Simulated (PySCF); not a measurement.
C$_{7}$H$_{13}$AlO$_{2}$ (SMILES CC1=CC(C)=[O]->[Al]([CH3])([CH3])[O]1)

Input file:

```
{"job": {"kind": "nmr", "xc": "PBE0", "basis": {"default": "pcSseg-1", "Al": "pcSseg-2"}}, "charge": 0, "multiplicity": 1}
Al     1.206101    -0.019740     0.853958
C      0.962315    -0.060585     2.796787
H     -0.096168     0.043923     3.089107
H      1.520438     0.748498     3.298258
H      1.326002    -1.009160     3.228183
C      2.973500    -0.011128     0.010838
H      2.917551    -0.120680    -1.085326
H      3.613313    -0.827463     0.387361
H      3.512190     0.930431     0.214969
O      0.168816     1.347187     0.120918
C     -0.870703     1.247864    -0.607834
C     -1.488098     2.542143    -1.032630
C     -1.430379     0.025127    -1.008581
C     -0.888156    -1.217454    -0.643382
C     -1.527190    -2.489461    -1.103061
O      0.150549    -1.352840     0.079092
H     -2.380227     2.404440    -1.654971
H     -1.748857     3.124299    -0.135464
H     -0.738739     3.129930    -1.584860
H     -2.323276     0.040063    -1.631890
H     -2.415371    -2.320479    -1.723323
H     -1.799640    -3.089558    -0.221283
H     -0.786713    -3.075706    -1.668624
```

Launched as:

```sh
OMP_NUM_THREADS=2 python probes_run.py task.json out
```

Geometry: PBE0-D3(BJ)/def2-SVP.

Theory: PBE0/pcSseg-1 Al:pcSseg-2, SCF density, gas phase, non-relativistic (PySCF 2.14.0).

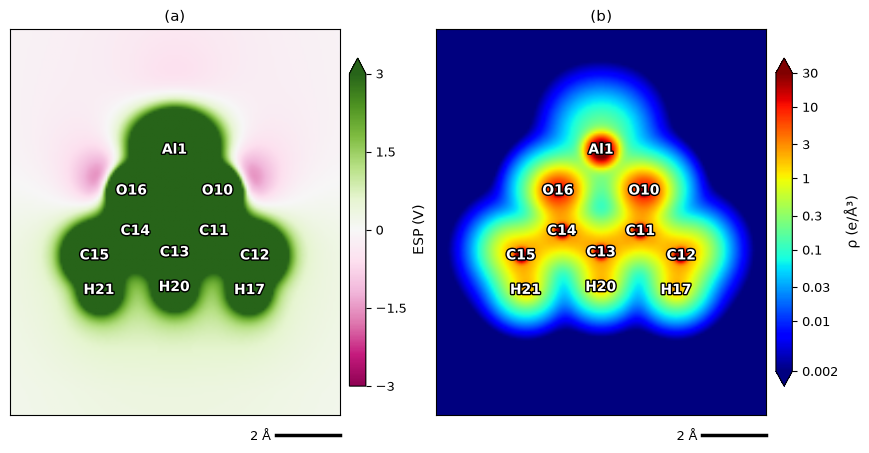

Figure 1. (a) molecular electrostatic potential; (b) total electron density on the plane of atoms C11, C13 and C14.

> What do the fields say about this system?

Atoms in the plane: Al, O, C and H.
C–O (1.27 Å): the density is about 2.8 e/Å³ at the midpoint.
C–C (1.40 Å): the density is about 2.1 e/Å³ at the midpoint.
Al–O (1.87 Å): ρ at the midpoint is about 0.61 e/Å³.
C–H (1.09 Å): the density is about 2 e/Å³ at the midpoint.
C–C (1.50 Å): ρ at the midpoint is about 1.8 e/Å³.
In this plane, outside the dense part of the molecule, the potential is most negative (−1.5 V) near O10 and O16.

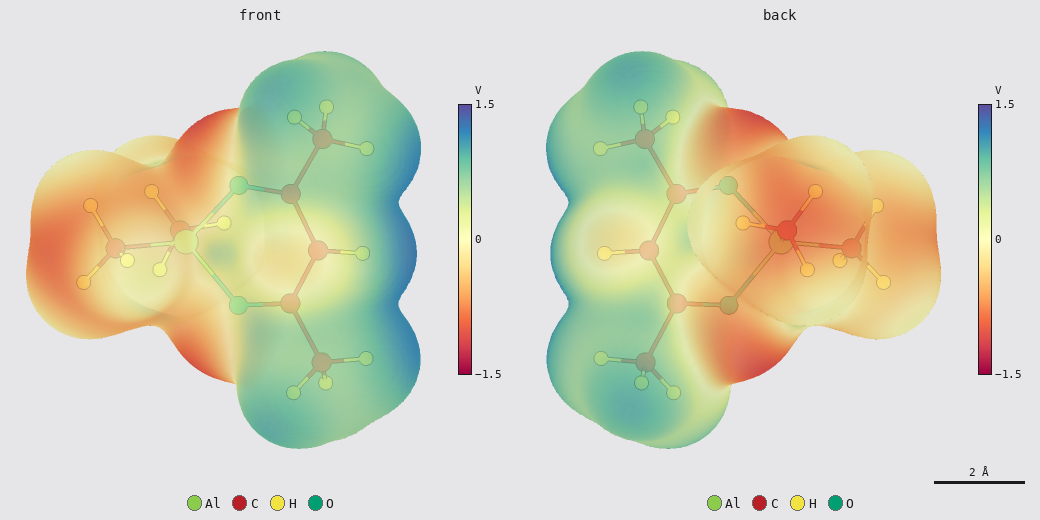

Figure 2. The electrostatic potential painted on the density surface at 0.002 e/bohr³, seen from the front and from behind; red is negative and blue positive.

> Where is the surface potential most negative and most positive?

The most negative region (about −1.1 V) lies over O10 and O16, the most positive (about +1.2 V) over H20.

> What dipole moment does the calculation give?

Its dipole moment is 4.43 D.

The PBE0/pcSseg-1 Al:pcSseg-2 NMR shielding run behind this (23 atoms in its input) took 42 s of wall time on 2 threads of Intel Xeon 6975P-C, with a peak memory of 2.2 GiB. The host was shared with other jobs, which can slow a run.
